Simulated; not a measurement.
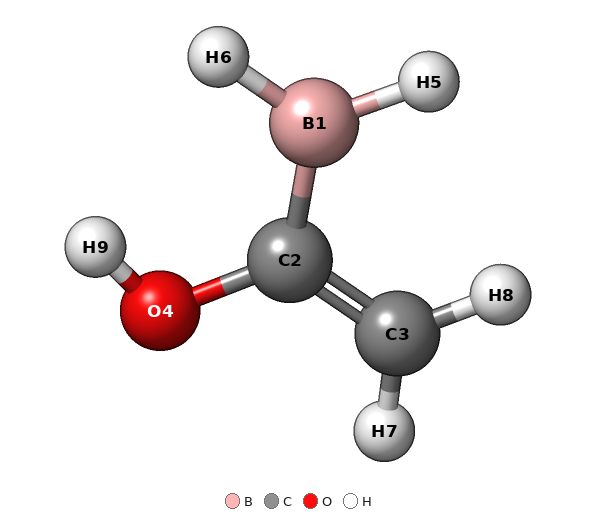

The atoms are numbered. The geometry was computed by an optimisation with PBE0-D4/def2-TZVP. No frequency run is at hand to confirm it as a minimum.

Which atoms are bonded, and how long are the bonds?

```json
{"bond": "B1–C2", "length (Å)": "1.534", "order": "single"}
{"bond": "B1–H5", "length (Å)": "1.193", "order": "single"}
{"bond": "B1–H6", "length (Å)": "1.201", "order": "single"}
{"bond": "C2–C3", "length (Å)": "1.344", "order": "double"}
{"bond": "C2–O4", "length (Å)": "1.365", "order": "single"}
{"bond": "C3–H7", "length (Å)": "1.085", "order": "single"}
{"bond": "C3–H8", "length (Å)": "1.080", "order": "single"}
{"bond": "O4–H9", "length (Å)": "0.960", "order": "single"}
```

Time and hardware: a run of the PBE0-D4/def2-TZVP relaxation behind this (9 atoms in its input) needed 16 s on 2 threads of Arm Neoverse V2. The host was shared, so the time is rough. The program was a development build.
